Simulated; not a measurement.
# Layer-resolved density of states of La/Ti(0001)

The density of states of La/Ti(0001), projected onto the atoms of each layer (PBE, 6 × 6 k-points in the plane). Symbols along the top name the layers, the dashed line is the Fermi level. The brightest or darkest 1 % of values share one colour.

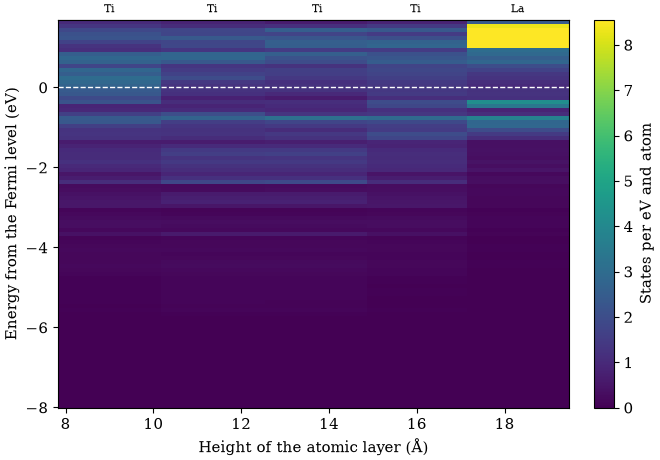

Within 1 eV of the Fermi level several layers, among them the Ti one at 9.0 Å, have the most states, 2.17 per eV and atom, and the Ti layer at 13.7 Å the fewest, 1.49. There is one La atom to 30.1 Å² of surface. La sits on the upper face alone, on top of metal atoms; whether it would rather sit elsewhere isn't told here. The lower face is bare. Only some of the empty bands were computed, so the map stops below the last of them and may lack states near its top.

Cost of the run (relaxation of atoms and DOS, PBE, LaTi16, 17 atoms, k-mesh 6×6×1, cutoff 420 eV): 5.6 min of wall time on 4 threads of Arm Neoverse V2, shared host.
